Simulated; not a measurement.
# Na on Ir(111): change of the work function, part 2 of 4

Aim: the work function of Ir(111) at several coverages of Na (fcc site), and the dipole that each adsorbate carries.

Plane-wave DFT, PBE, built-in PAW.

So far, work function, upper face (eV): step 2 (the clean slab) 5.49.

### 3. The covered slab, k-mesh 4×4×1, coverage 0.111 ML

System of this step: Na/Ir(111). The cell holds 37 atoms: 36 Ir and 1 Na. Cell: a = 8.146 Å, b = 8.146 Å, c = 27.381 Å, α = 90.0°, β = 90.0°, γ = 60.0°. Vacuum lies along c.

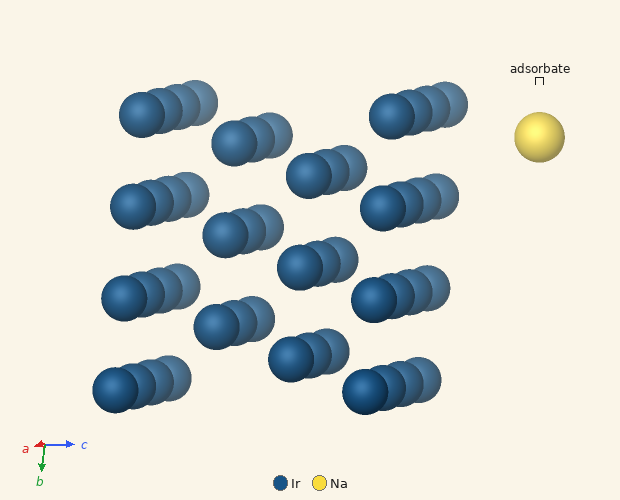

The cell of this step (iridium blue, sodium yellow). Some periodic images of atoms are drawn too.

The clean slab as it ended is repeated in the plane and the adsorbate is set on one face; the cell's size fixes the coverage, and the k-mesh shrinks with it to keep the sampling density about even. Adsorbate and upper layers relax, since the dipole depends on the height.

input.yaml

```yaml
crystal:
  lattice:
    - [8.1458701194, 0.0, 0.0]
    - [4.0729350597, 7.0545304593, 0.0]
    - [0.0, 0.0, 27.3814213347]
  atoms:
    - { symbol: Ir, position: [0.0, 0.0, 0.3286900227] }
    - { symbol: Ir, position: [0.1111111111, 0.1111111111, 0.4096582459] }
    - { symbol: Ir, position: [0.2222222222, 0.2222222222, 0.4905322118] }
    - { symbol: Ir, position: [0.0, 0.0, 0.5710179428] }
    - { symbol: Ir, position: [0.0, 0.3333333333, 0.3286900227] }
    - { symbol: Ir, position: [0.1111111111, 0.4444444444, 0.4096582459] }
    - { symbol: Ir, position: [0.2222222222, 0.5555555556, 0.4905322118] }
    - { symbol: Ir, position: [0.0, 0.3333333333, 0.5710179428] }
    - { symbol: Ir, position: [0.0, 0.6666666667, 0.3286900227] }
    - { symbol: Ir, position: [0.1111111111, 0.7777777778, 0.4096582459] }
    - { symbol: Ir, position: [0.2222222222, 0.8888888889, 0.4905322118] }
    - { symbol: Ir, position: [0.0, 0.6666666667, 0.5710179428] }
    - { symbol: Ir, position: [0.3333333333, 0.0, 0.3286900227] }
    - { symbol: Ir, position: [0.4444444444, 0.1111111111, 0.4096582459] }
    - { symbol: Ir, position: [0.5555555556, 0.2222222222, 0.4905322118] }
    - { symbol: Ir, position: [0.3333333333, 0.0, 0.5710179428] }
    - { symbol: Ir, position: [0.3333333333, 0.3333333333, 0.3286900227] }
    - { symbol: Ir, position: [0.4444444444, 0.4444444444, 0.4096582459] }
    - { symbol: Ir, position: [0.5555555556, 0.5555555556, 0.4905322118] }
    - { symbol: Ir, position: [0.3333333333, 0.3333333333, 0.5710179428] }
    - { symbol: Ir, position: [0.3333333333, 0.6666666667, 0.3286900227] }
    - { symbol: Ir, position: [0.4444444444, 0.7777777778, 0.4096582459] }
    - { symbol: Ir, position: [0.5555555556, 0.8888888889, 0.4905322118] }
    - { symbol: Ir, position: [0.3333333333, 0.6666666667, 0.5710179428] }
    - { symbol: Ir, position: [0.6666666667, 0.0, 0.3286900227] }
    - { symbol: Ir, position: [0.7777777778, 0.1111111111, 0.4096582459] }
    - { symbol: Ir, position: [0.8888888889, 0.2222222222, 0.4905322118] }
    - { symbol: Ir, position: [0.6666666667, 0.0, 0.5710179428] }
    - { symbol: Ir, position: [0.6666666667, 0.3333333333, 0.3286900227] }
    - { symbol: Ir, position: [0.7777777778, 0.4444444444, 0.4096582459] }
    - { symbol: Ir, position: [0.8888888889, 0.5555555556, 0.4905322118] }
    - { symbol: Ir, position: [0.6666666667, 0.3333333333, 0.5710179428] }
    - { symbol: Ir, position: [0.6666666667, 0.6666666667, 0.3286900227] }
    - { symbol: Ir, position: [0.7777777778, 0.7777777778, 0.4096582459] }
    - { symbol: Ir, position: [0.8888888889, 0.8888888889, 0.4905322118] }
    - { symbol: Ir, position: [0.6666666667, 0.6666666667, 0.5710179428] }
    - { symbol: Na, position: [0.1111111111, 0.1111111111, 0.6713099773] }
kpoints:
  mp_grid: { grid: [4, 4, 1] }
hamiltonian:
  xc: pbe
scf:
  occupations: { method: fermi_dirac, width: 0.1 }
  convergence: { dr2_threshold: 1.0e-08 }
efield:
  axis: 3
  dipole_correction: true
  ramp_position: 0.97
  ramp_width: 0.06
relax:
  f_tol: 0.02
  max_steps: 60
  constraints:
    - { sites: [0, 1, 4, 5, 8, 9, 12, 13, 16, 17, 20, 21, 24, 25, 28, 29, 32, 33] }
output:
  write_potential: true
  write_density: true
  volumetric_format: npy
```

The run is started by

```sh
$ dft run input.yaml --threads 4 --pin off --max-ram 16384MiB --backend cpu --events-out ev --progress --plain --runs-dir out
```

Numbers of over 12 decimals in the logs are rounded to 6 here.

The log of the run:

```text
[...]
Crystal: 37 atoms, lattice volume = 1573.481 Å³
Basis set: ecut = 420 eV, 30841 PW (Γ), exchange–correlation on 120×120×384 points (8 copies of the dense FFT grid, shifted against one another)
Bands: 373, of which v1, the nominal top of the filled ones, is band 311 counted from 1 (310 counted from 0)
Symmetry: 6 space group operations
[...]
k-points: 4 of 16 (time reversal used)
[...]
SCF iter   1: F=—  HF=-431143.591620 eV  |F-HF|=—  |Δ(HF+E_count)|=         —  Δρ=7.55e-3  dr2=1.13e1  ethr=1.77e-3  p=0.796 e·Å  D=9.15e-2 V/Å  ΔV_dip=-2.51 eV  dr2_dipole=3.17e0  V_vac-E_F(+/−)=2.61/5.12 eV  ⟨swp⟩=7.5  Hψ=6115  notcnv=0  defer=40
[...]
SCF iter  10: F=-431143.483482 eV  HF=-431143.483482 eV  |F-HF|=3.04e-8  |Δ(HF+E_count)|=   1.26e-7  Δρ=3.09e-7  dr2=1.79e-9  ethr=1.61e-12  p=0.930 e·Å  D=1.07e-1 V/Å  ΔV_dip=-2.93 eV  dr2_dipole=1.63e-10  V_vac-E_F(+/−)=2.58/5.51 eV  ⟨swp⟩=9.8  Hψ=10098  notcnv=0
SCF 1 converged in 10 iterations: F = -431143.483482 eV  dr2 = 1.79e-9
[...]
relax step   1: F+E_penalty+E_count = -431143.48348155 eV  Δ(F+E_penalty+E_count) = +0.000e0 eV  max|allowed force component| = 5.846e-1 eV/Å  Δτ_max = 0.0000 Å  (10 SCF iters, accepted)
[...]
SCF iter   9: F=-431143.532479 eV  HF=-431143.532479 eV  |F-HF|=1.14e-8  |Δ(HF+E_count)|=   7.47e-8  Δρ=3.06e-7  dr2=2.65e-9  ethr=1.61e-12  p=0.868 e·Å  D=9.98e-2 V/Å  ΔV_dip=-2.73 eV  dr2_dipole=1.17e-10  V_vac-E_F(+/−)=2.77/5.51 eV  ⟨swp⟩=10.0  Hψ=10430  notcnv=0
SCF 2 converged in 9 iterations: F = -431143.532479 eV  dr2 = 2.65e-9
[...]
relax step   2: F+E_penalty+E_count = -431143.53247896 eV  Δ(F+E_penalty+E_count) = -4.900e-2 eV  max|allowed force component| = 3.302e-1 eV/Å  Δτ_max = 0.1030 Å  (9 SCF iters, accepted)
SCF iter   1: F=—  HF=-431143.547450 eV  |F-HF|=—  |Δ(HF+E_count)|=         —  Δρ=1.18e-3  dr2=5.84e-2  ethr=6.61e-4  p=0.868 e·Å  D=9.98e-2 V/Å  ΔV_dip=-2.73 eV  dr2_dipole=4.73e-3  V_vac-E_F(+/−)=2.78/5.51 eV  ⟨swp⟩=4.2  Hψ=2617  notcnv=0  defer=67
[...]
SCF iter   9: F=-431143.553549 eV  HF=-431143.553549 eV  |F-HF|=1.80e-8  |Δ(HF+E_count)|=   1.46e-9  Δρ=3.58e-7  dr2=4.93e-9  ethr=1.61e-12  p=0.801 e·Å  D=9.21e-2 V/Å  ΔV_dip=-2.52 eV  dr2_dipole=2.41e-11  V_vac-E_F(+/−)=2.98/5.50 eV  ⟨swp⟩=8.0  Hψ=10411  notcnv=0
SCF 3 converged in 9 iterations: F = -431143.553549 eV  dr2 = 4.93e-9
relax step   3: F+E_penalty+E_count = -431143.55354932 eV  Δ(F+E_penalty+E_count) = -2.107e-2 eV  max|allowed force component| = 9.666e-2 eV/Å  Δτ_max = 0.1371 Å  (9 SCF iters, accepted)
SCF iter   1: F=—  HF=-431143.552284 eV  |F-HF|=—  |Δ(HF+E_count)|=         —  Δρ=2.86e-4  dr2=3.69e-3  ethr=5.68e-6  p=0.801 e·Å  D=9.21e-2 V/Å  ΔV_dip=-2.52 eV  dr2_dipole=5.13e-4  V_vac-E_F(+/−)=2.98/5.50 eV  ⟨swp⟩=3.5  Hψ=2981  notcnv=0  defer=69
[...]
SCF iter   7: F=-431143.555416 eV  HF=-431143.555416 eV  |F-HF|=2.40e-8  |Δ(HF+E_count)|=   1.12e-7  Δρ=5.07e-7  dr2=9.63e-9  ethr=1.61e-12  p=0.817 e·Å  D=9.40e-2 V/Å  ΔV_dip=-2.57 eV  dr2_dipole=1.20e-12  V_vac-E_F(+/−)=2.93/5.50 eV  ⟨swp⟩=10.0  Hψ=10530  notcnv=0
SCF 4 converged in 7 iterations: F = -431143.555416 eV  dr2 = 9.63e-9
relax step   4: F+E_penalty+E_count = -431143.55541609 eV  Δ(F+E_penalty+E_count) = -1.867e-3 eV  max|allowed force component| = 1.331e-2 eV/Å  Δτ_max = 0.0339 Å  (7 SCF iters, accepted)
NSCF: frozen V_eff on 4 k-points
[...]
SCF converged after 7 iterations
Free energy (F): -431143.555416 eV
[...]
Internal energy: -431142.323859 eV  (E = F + TS)
E sigma→0 (E₀):  -431142.939638 eV
Entropy (-TS):   -1.231557 eV (-33.285 meV/atom)
Fermi energy:    5.583019 eV
Dipole field:    D = 0.093988 V/Å  (p = 0.817282 e·Å, saw-weighted, corrected)
Work function:   Φ+ = 2.9310 eV   Φ− = 5.5046 eV
[...]
--- Forces (eV/Å), atoms counted from 1 ---
  atom   1  Ir     0.00144378     0.00083357     0.14874303
  atom   2  Ir     0.00000000     0.00000000    -0.10749749
  atom   3  Ir     0.00233831     0.00135002    -0.00366421
  atom   4  Ir     0.00605481     0.00349575     0.00281867
  atom   5  Ir    -0.00000000    -0.00166714     0.14874303
  atom   6  Ir     0.00390509     0.00691394    -0.15249169
  atom   7  Ir    -0.00149323     0.00086211     0.00273058
  atom   8  Ir    -0.00000000    -0.00699149     0.00281867
  atom   9  Ir     0.00114347    -0.00066018     0.17299829
  atom  10  Ir    -0.00403510    -0.00683887    -0.15249169
  atom  11  Ir     0.00000000    -0.00270004    -0.00366421
  atom  12  Ir     0.00124787    -0.00072046    -0.00043902
  atom  13  Ir    -0.00144378     0.00083357     0.14874303
  atom  14  Ir     0.00794019    -0.00007507    -0.15249169
  atom  15  Ir     0.00000000    -0.00172423     0.00273058
  atom  16  Ir    -0.00605481     0.00349575     0.00281867
  atom  17  Ir     0.00257977     0.00148943     0.13221088
  atom  18  Ir     0.00000000     0.00000000    -0.10937508
  atom  19  Ir     0.00149323     0.00086211     0.00273058
  atom  20  Ir    -0.00086589    -0.00049992    -0.00007272
  atom  21  Ir     0.00000000    -0.00297887     0.13221088
  atom  22  Ir     0.00403510    -0.00683887    -0.15249169
  atom  23  Ir     0.00433993    -0.00250566     0.00084238
  atom  24  Ir    -0.00000000     0.00099985    -0.00007272
  atom  25  Ir    -0.00000000     0.00132037     0.17299829
  atom  26  Ir    -0.00794019    -0.00007507    -0.15249169
  atom  27  Ir    -0.00233831     0.00135002    -0.00366421
  atom  28  Ir     0.00000000     0.00144092    -0.00043902
  atom  29  Ir    -0.00257977     0.00148943     0.13221088
  atom  30  Ir    -0.00390509     0.00691394    -0.15249169
  atom  31  Ir     0.00000000     0.00501132     0.00084238
  atom  32  Ir     0.00086589    -0.00049992    -0.00007272
  atom  33  Ir    -0.00114347    -0.00066018     0.17299829
  atom  34  Ir    -0.00000000     0.00000000    -0.22333618
  atom  35  Ir    -0.00433993    -0.00250566     0.00084238
  atom  36  Ir    -0.00124787    -0.00072046    -0.00043902
  atom  37  Na     0.00000000    -0.00000000    -0.01330765
  max |Σ_I F_I| component: 3.72e-5 eV/Å
--- Band table (eV) ---
  k-point 0: bands = [... 307 lower, 5.3216, 5.3891, 5.3891, 5.5649, 5.5795, 5.5918, 5.5918, 5.5983, ... 58 higher]
  k-point 1: bands = [... 307 lower, 5.2384, 5.4930, 5.4962, 5.6497, 5.6639, 5.6781, 5.6949, 5.8186, ... 58 higher]
  k-point 2: bands = [... 307 lower, 5.3117, 5.5371, 5.5872, 5.6640, 5.6818, 5.6908, 5.6938, 5.7039, ... 58 higher]
  k-point 3: bands = [... 307 lower, 5.3773, 5.5704, 5.5933, 5.6415, 5.7659, 5.8549, 5.8659, 5.9456, ... 58 higher]
--- Relaxed structure (4 steps of the walk, 4 accepted, 0 SCFs on fresh bases) ---
  F+E_penalty+E_count = -431143.55541609 eV   max|allowed force component| = 1.331e-2 eV/Å
  atoms:
    - { symbol: Ir, position: [1.1111113280699722e-11, 1.1111113280699718e-11, 0.328690] }
    - { symbol: Ir, position: [0.111111, 0.111111, 0.409658] }
    - { symbol: Ir, position: [0.222093, 0.222093, 0.490700] }
    - { symbol: Ir, position: [-0.00111411, -0.00111411, 0.571221] }
    - { symbol: Ir, position: [1.1111084274872951e-11, 0.333333, 0.328690] }
    - { symbol: Ir, position: [0.111111, 0.444444, 0.409658] }
    - { symbol: Ir, position: [0.222426, 0.555454, 0.490753] }
    - { symbol: Ir, position: [-0.00111411, 0.335562, 0.571221] }
    - { symbol: Ir, position: [-2.2222224060897133e-11, 0.666667, 0.328690] }
    - { symbol: Ir, position: [0.111111, 0.777778, 0.409658] }
    - { symbol: Ir, position: [0.222093, 0.889147, 0.490700] }
    - { symbol: Ir, position: [1.1159935988047653e-5, 0.666661, 0.571201] }
    - { symbol: Ir, position: [0.333333, 1.1111113280699718e-11, 0.328690] }
    - { symbol: Ir, position: [0.444444, 0.111111, 0.409658] }
    - { symbol: Ir, position: [0.555454, 0.222426, 0.490753] }
    - { symbol: Ir, position: [0.335562, -0.00111411, 0.571221] }
    - { symbol: Ir, position: [0.333333, 0.333333, 0.328690] }
    - { symbol: Ir, position: [0.444444, 0.444444, 0.409658] }
    - { symbol: Ir, position: [0.555454, 0.555454, 0.490753] }
    - { symbol: Ir, position: [0.333279, 0.333279, 0.571422] }
    - { symbol: Ir, position: [0.333333, 0.666667, 0.328690] }
    - { symbol: Ir, position: [0.444444, 0.777778, 0.409658] }
    - { symbol: Ir, position: [0.555649, 0.888842, 0.490567] }
    - { symbol: Ir, position: [0.333279, 0.666775, 0.571422] }
    - { symbol: Ir, position: [0.666667, -2.2222204306928896e-11, 0.328690] }
    - { symbol: Ir, position: [0.777778, 0.111111, 0.409658] }
    - { symbol: Ir, position: [0.889147, 0.222093, 0.490700] }
    - { symbol: Ir, position: [0.666661, 1.1159935987991131e-5, 0.571201] }
    - { symbol: Ir, position: [0.666667, 0.333333, 0.328690] }
    - { symbol: Ir, position: [0.777778, 0.444444, 0.409658] }
    - { symbol: Ir, position: [0.888842, 0.555649, 0.490567] }
    - { symbol: Ir, position: [0.666775, 0.333279, 0.571422] }
    - { symbol: Ir, position: [0.666667, 0.666667, 0.328690] }
    - { symbol: Ir, position: [0.777778, 0.777778, 0.409658] }
    - { symbol: Ir, position: [0.888842, 0.888842, 0.490567] }
    - { symbol: Ir, position: [0.666661, 0.666661, 0.571201] }
    - { symbol: Na, position: [0.111111, 0.111111, 0.663779] }
```

Run time: 8.4 min. Hardware: 4 threads of Arm Neoverse V1, shared host; peak memory 9.8 GiB; 25 min of CPU time.

The steps of the relaxation:

```csv
step,energy less that of the first step (eV),largest force component (eV/Å)
1,0.0000,0.5846
2,-0.0490,0.3302
3,-0.0701,0.0967
4,-0.0719,0.0133
```

Forces are held to the 6 operations that the run works with; a distortion that breaks them can't arise in this run.

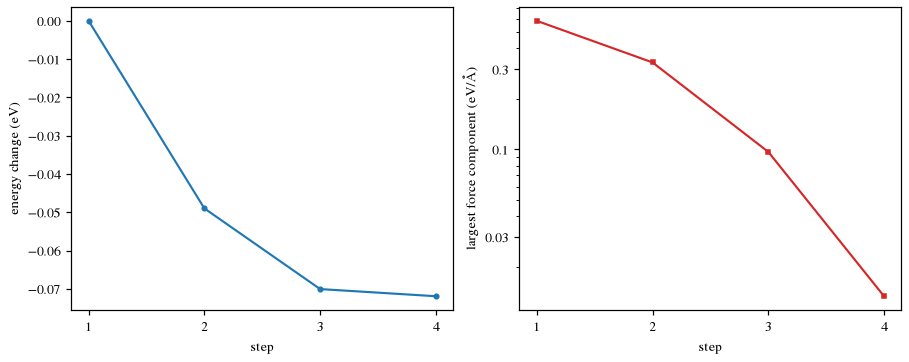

Energy and largest force along the relaxation.

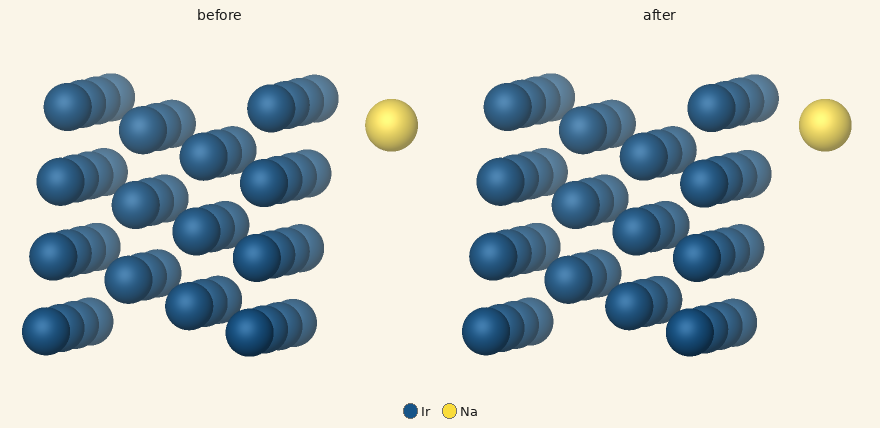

The structure before and after the relaxation, drawn at the same scale.

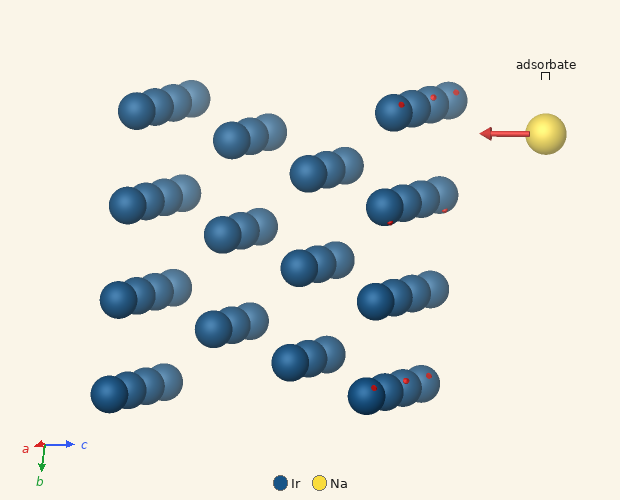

Displacements in the relaxation, exaggerated; the longest in the cell stands for 0.21 Å. Some periodic images of atoms are drawn too.

The atoms that moved most (Å):

```csv
atom,dx,dy,dz,length
Na37,0.000,0.000,-0.206,0.206
Ir8,0.000,0.016,0.006,0.017
Ir4,-0.014,-0.008,0.006,0.017
Ir16,0.014,-0.008,0.006,0.017
Ir20,-0.001,0.000,0.011,0.011
Ir24,0.000,0.001,0.011,0.011
Ir32,0.001,0.000,0.011,0.011
Ir19,-0.001,-0.001,0.006,0.006
```

The relaxed structure:

```cif
data_structure
_symmetry_space_group_name_H-M 'P 1'
_symmetry_Int_Tables_number 1
_cell_length_a 8.1459
_cell_length_b 8.1459
_cell_length_c 27.3814
_cell_angle_alpha 90.000
_cell_angle_beta 90.000
_cell_angle_gamma 60.000
_cell_volume 1573.48
loop_
_atom_site_label
_atom_site_type_symbol
_atom_site_fract_x
_atom_site_fract_y
_atom_site_fract_z
_atom_site_occupancy
Ir1 Ir 0.00000 0.00000 0.32869 1
Ir2 Ir 0.11111 0.11111 0.40966 1
Ir3 Ir 0.22209 0.22209 0.49070 1
Ir4 Ir 0.99889 0.99889 0.57122 1
Ir5 Ir 0.00000 0.33333 0.32869 1
Ir6 Ir 0.11111 0.44444 0.40966 1
Ir7 Ir 0.22243 0.55545 0.49075 1
Ir8 Ir 0.99889 0.33556 0.57122 1
Ir9 Ir 0.00000 0.66667 0.32869 1
Ir10 Ir 0.11111 0.77778 0.40966 1
Ir11 Ir 0.22209 0.88915 0.49070 1
Ir12 Ir 0.00001 0.66666 0.57120 1
Ir13 Ir 0.33333 0.00000 0.32869 1
Ir14 Ir 0.44444 0.11111 0.40966 1
Ir15 Ir 0.55545 0.22243 0.49075 1
Ir16 Ir 0.33556 0.99889 0.57122 1
Ir17 Ir 0.33333 0.33333 0.32869 1
Ir18 Ir 0.44444 0.44444 0.40966 1
Ir19 Ir 0.55545 0.55545 0.49075 1
Ir20 Ir 0.33328 0.33328 0.57142 1
Ir21 Ir 0.33333 0.66667 0.32869 1
Ir22 Ir 0.44444 0.77778 0.40966 1
Ir23 Ir 0.55565 0.88884 0.49057 1
Ir24 Ir 0.33328 0.66678 0.57142 1
Ir25 Ir 0.66667 0.00000 0.32869 1
Ir26 Ir 0.77778 0.11111 0.40966 1
Ir27 Ir 0.88915 0.22209 0.49070 1
Ir28 Ir 0.66666 0.00001 0.57120 1
Ir29 Ir 0.66667 0.33333 0.32869 1
Ir30 Ir 0.77778 0.44444 0.40966 1
Ir31 Ir 0.88884 0.55565 0.49057 1
Ir32 Ir 0.66678 0.33328 0.57142 1
Ir33 Ir 0.66667 0.66667 0.32869 1
Ir34 Ir 0.77778 0.77778 0.40966 1
Ir35 Ir 0.88884 0.88884 0.49057 1
Ir36 Ir 0.66666 0.66666 0.57120 1
Na37 Na 0.11111 0.11111 0.66378 1
```

This step gave:

| Property | Result |
| --- | --- |
| energy at zero smearing | -431142.9396 eV |
| work function, upper face | 2.931 eV |
| work function, lower face | 5.505 eV |
| dipole along the normal | 0.8173 e·Å |
| step between the vacuum levels | -2.574 eV |

Running mean over 2.217 Å of the planar mean; the ramp of the sawtooth is left out. The electron's electrostatic potential energy less the Fermi level by z:

```csv
z (Å),electron's electrostatic potential energy less the Fermi level (eV)
4,5.50
6,5.43
8,-5.50
10,-13.3
12,-13.5
14,-13.5
16,-11.8
18,2.87
20,2.91
22,2.93
24,2.93
```

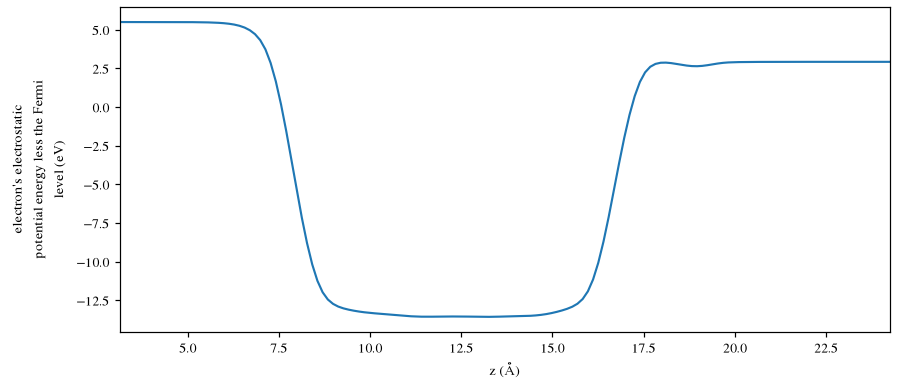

Electron's electrostatic potential energy less the Fermi level, plotted against z.

The relaxation took 4 steps and lowered the energy by 0.072 eV; the largest force on the free atoms ends at 0.013 eV/Å.

The covered face has 2.93 eV, -2.56 eV against the clean one; the bare back face has moved by +0.01 eV, a measure of how thin the slab is.

(Part 2 of 4 ends here.)

[Logs are printed without paths, hosts, clocks, repeated set-up lines and the standing remarks that a program may print on its own settings, such as how far it seeks lower states.]

[Hosts, paths, dates, database ids (printed as entryN), source tags and the programs' standing remarks are cut or masked in the printed files.]

[Maps of the electrostatic potential energy from the program leave out the sawtooth potential of an applied field or a dipole correction, so their vacuum need not be flat; planar profiles and work functions include it.]
